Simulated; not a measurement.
# C₂H₉AlO: reading failed and doubtful runs

3 inputs were typed for C₂H₉AlO. Each is run as it stands; the log then has to tell whether the result can be used.

The runs use an electronic-structure code, Gaussian basis; the settings change from run to run.

**1. The relaxed structure**

The geometry comes from an earlier relaxation with PBE0-D4 in a triple-zeta def2 set; it is a stationary point, not always the lowest conformer.

SMILES `C[O+](C)[AlH3-]`, 13 atoms, charge 0, spin multiplicity 1.

Atoms are counted from 1 here; the program's logs count them from 0.

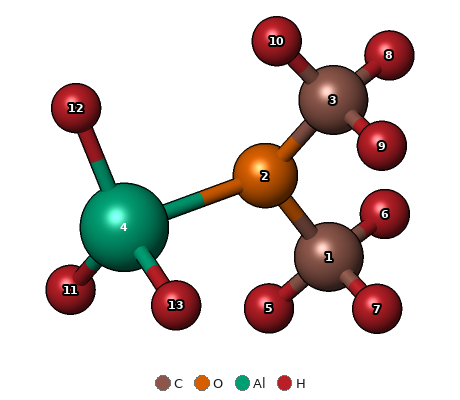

The structure; carbon brown, oxygen orange, aluminium teal, hydrogen red; atoms are numbered from 1 in the order of the file.

**2. Attempt 1**

in.yaml reads:

```yaml
crystal:
  periodic: [false, false, false]
  atoms:
    - {symbol: C, position_ang: [-0.125941, 1.186763, -0.841939]}
    - {symbol: O, position_ang: [-0.308920, 0.164441, 0.133788]}
    - {symbol: C, position_ang: [0.392101, 0.416095, 1.348653]}
    - {symbol: Al, position_ang: [-0.343923, -1.706272, -0.517285]}
    - {symbol: H, position_ang: [-0.717007, 0.903489, -1.710558]}
    - {symbol: H, position_ang: [-0.480855, 2.137305, -0.437700]}
    - {symbol: H, position_ang: [0.930150, 1.262688, -1.115715]}
    - {symbol: H, position_ang: [0.042879, 1.358290, 1.776703]}
    - {symbol: H, position_ang: [1.468550, 0.461787, 1.160934]}
    - {symbol: H, position_ang: [0.165359, -0.409166, 2.020662]}
    - {symbol: H, position_ang: [-1.404337, -1.526648, -1.700779]}
    - {symbol: H, position_ang: [-0.793801, -2.422266, 0.840057]}
    - {symbol: H, position_ang: [1.196143, -1.861306, -0.942220]}
basis:
  gaussian: {orbitals: def2-SVPD}
magnetization: {spin_polarized: true, initial_magnetization: 3}
hamiltonian: {xc: {name: PBE-QIDH}}
output: {forces: true}
```

Command:

```console
> dft run in.yaml --threads 4 --pin off --events-out ev --progress --plain --max-ram 10444MiB
```

The log of the run:

```text
Error: a molecule whose nuclei and cores have a total charge of 42 cannot have a net charge of 0 together with 3 unpaired electrons
```

It took 0.05 s on 4 threads of Arm Neoverse V2, shared host.

**Diagnosis.** Refused before any calculation. The number of unpaired electrons doesn't fit the electron count. Cure: make charge and initial_magnetization agree: an even electron count takes an even number of unpaired electrons.

**3. Attempt 2**

in.yaml reads:

```yaml
crystal:
  periodic: [false, false, false]
  atoms:
    - {symbol: Xx, position_ang: [-0.125941, 1.186763, -0.841939]}
    - {symbol: O, position_ang: [-0.308920, 0.164441, 0.133788]}
    - {symbol: C, position_ang: [0.392101, 0.416095, 1.348653]}
    - {symbol: Al, position_ang: [-0.343923, -1.706272, -0.517285]}
    - {symbol: H, position_ang: [-0.717007, 0.903489, -1.710558]}
    - {symbol: H, position_ang: [-0.480855, 2.137305, -0.437700]}
    - {symbol: H, position_ang: [0.930150, 1.262688, -1.115715]}
    - {symbol: H, position_ang: [0.042879, 1.358290, 1.776703]}
    - {symbol: H, position_ang: [1.468550, 0.461787, 1.160934]}
    - {symbol: H, position_ang: [0.165359, -0.409166, 2.020662]}
    - {symbol: H, position_ang: [-1.404337, -1.526648, -1.700779]}
    - {symbol: H, position_ang: [-0.793801, -2.422266, 0.840057]}
    - {symbol: H, position_ang: [1.196143, -1.861306, -0.942220]}
basis:
  gaussian: {orbitals: cc-pVTZ, point_charges: [{charge: -1.00, position_ang: [4.261, -0.637, -0.361]}]}
total_charge: 1
magnetization: {spin_polarized: true, initial_magnetization: 1}
hamiltonian: {xc: {name: wB97X}}
output: {forces: true}
```

The command is unchanged.

The log of the run:

```text
Error: YAML parse error: error: line 4 column 16: `Xx` is not an element symbol (H … Og, case-exact)
 --> <input>:4:16
  |
2 |   periodic: [false, false, false]
3 |   atoms:
4 |     - {symbol: Xx, position_ang: [-0.125941, 1.186763, -0.841939]}
  |                ^ `Xx` is not an element symbol (H … Og, case-exact)
5 |     - {symbol: O, position_ang: [-0.308920, 0.164441, 0.133788]}
6 |     - {symbol: C, position_ang: [0.392101, 0.416095, 1.348653]}
  |
```

It took 0.05 s on 4 threads of Arm Neoverse V2, shared host.

**Diagnosis.** The program refused the input. An element symbol is wrong. It also asks for charge 1 and multiplicity 2, another species or state than the molecule above. Cure: correct the symbol, and remove the point charge, and set charge and spin to those of the species named.

**4. Attempt 3**

in.yaml reads:

```yaml
crystal:
  periodic: [true, true, true]
  atoms:
    - {symbol: C, position_ang: [0.173565, 1.284774, -0.982089]}
    - {symbol: O, position_ang: [-0.331197, -0.103446, 0.198033]}
    - {symbol: C, position_ang: [0.446484, 0.293294, 1.398623]}
    - {symbol: Al, position_ang: [-0.282896, -1.616876, -0.623799]}
    - {symbol: H, position_ang: [-0.638058, 1.008802, -1.595894]}
    - {symbol: H, position_ang: [-0.486943, 2.156176, -0.497060]}
    - {symbol: H, position_ang: [0.836577, 1.624143, -0.954242]}
    - {symbol: H, position_ang: [0.066722, 1.152272, 1.506155]}
    - {symbol: H, position_ang: [1.473757, 0.682002, 1.124957]}
    - {symbol: H, position_ang: [0.348308, -0.253600, 1.959817]}
    - {symbol: H, position_ang: [-1.480369, -1.207154, -1.927047]}
    - {symbol: H, position_ang: [-0.708480, -2.420657, 1.009977]}
    - {symbol: H, position_ang: [1.471583, -2.035826, -1.075122]}
basis:
  gaussian: {orbitals: "6-31++G**"}
hamiltonian: {xc: {name: RPBE}}
output: {forces: true}
```

Same command.

The log of the run:

```text
Error: YAML parse error: error: line 2 column 3: crystal: missing field `lattice` (a structure is typed as `lattice` and `atoms`, a molecule's as `atoms` in Å alone, or read from a run's directory, `checkpoint`)
 --> <input>:2:3
  |
1 | crystal:
2 |   periodic: [true, true, true]
  |   ^ crystal: missing field `lattice` (a structure is typed as `lattice` and `atoms`, a molecule's as `atoms` in Å alone, or read from a run's directory, `checkpoint`)
3 |   atoms:
4 |     - {symbol: C, position_ang: [0.173565, 1.284774, -0.982089]}
  |
```

It took 0.05 s on 4 threads of Arm Neoverse V2, shared host.

What is wrong: The program refused the input. The molecule is marked periodic without a cell. Its coordinates are also moved off the relaxed structure (shortest distance 0.75 Å, against 1.09 Å), and have to be restored too. To mend it, set periodic to false, or give a lattice.

**5. How the tries ended**

```
attempt               level    ended                                                            cause    time
      1  PBE-QIDH/def2-SVPD  refused  the number of unpaired electrons doesn't fit the electron count  0.05 s
      2       wB97X/cc-pVTZ  refused                                       an element symbol is wrong  0.05 s
      3      RPBE/6-31++G**  refused                   the molecule is marked periodic without a cell  0.05 s
```

3 refused. A refusal costs next to no computing time.
